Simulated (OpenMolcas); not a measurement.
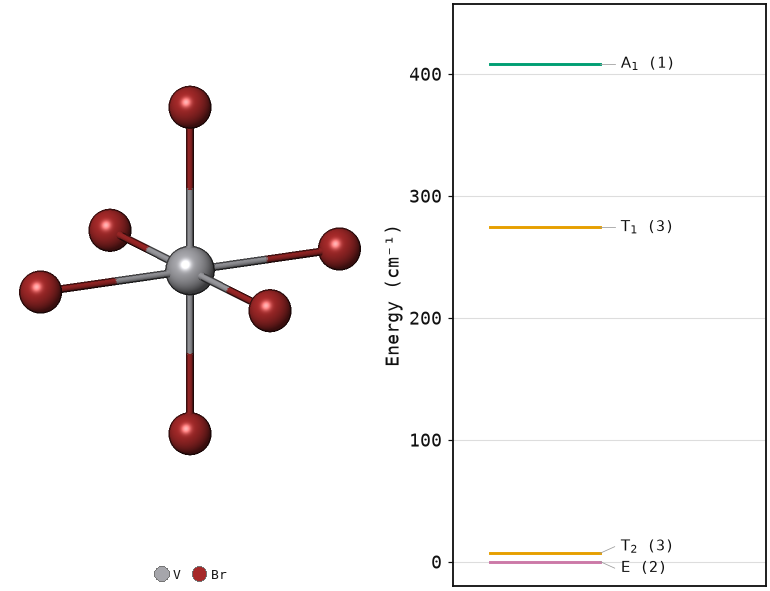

V³⁺ (3d²) as a dopant in Cs₂NaYBr₆, a cluster with its 6 nearest Br⁻ at 2.765 Å (octahedron) embedded in model potentials and point charges; the geometry was set, not optimised, and its levels. Labels give the representation in O, Td, D4 or D3 as the site allows (double group for half-integer spin) where it could be assigned and, in brackets, the degeneracy; spin-free states, where drawn, share the zero of the spin-orbit levels. Computed with OpenMolcas: state-averaged CASSCF, active space 2 electrons in the shell 3d, basis ANO-RCC-VTZP on the metal and ANO-RCC-VDZP on the ligands, DKH2 scalar Hamiltonian, spin-orbit coupling by RASSI with atomic mean-field integrals.

Question: What does the figure show?

Answer: The ground level is E, doubly degenerate, 100 % from states of spin multiplicity 3. Its principal g values are all close to zero. The next level lies at 6.8 cm⁻¹ (T₂). The active orbitals hold 89 to 98 % metal character (Löwdin), and the Mulliken charge of the metal is +0.86.

Limits of the model: covalent bonds, ligand orbitals missing from the active space; the geometry is set by hand, with no relaxation and no charge compensation.

Time and hardware: the OpenMolcas run behind this (15 atoms in its input) needed 1.7 min (wall time) on one thread of Intel Xeon Platinum 8259CL (Skylake/Cascade Lake). Command: `OMP_NUM_THREADS=1 MOLCAS_MEM=2457 MOLCAS_PROJECT=a pymolcas a.inp > a.log`. The host was shared, so the time is rough.
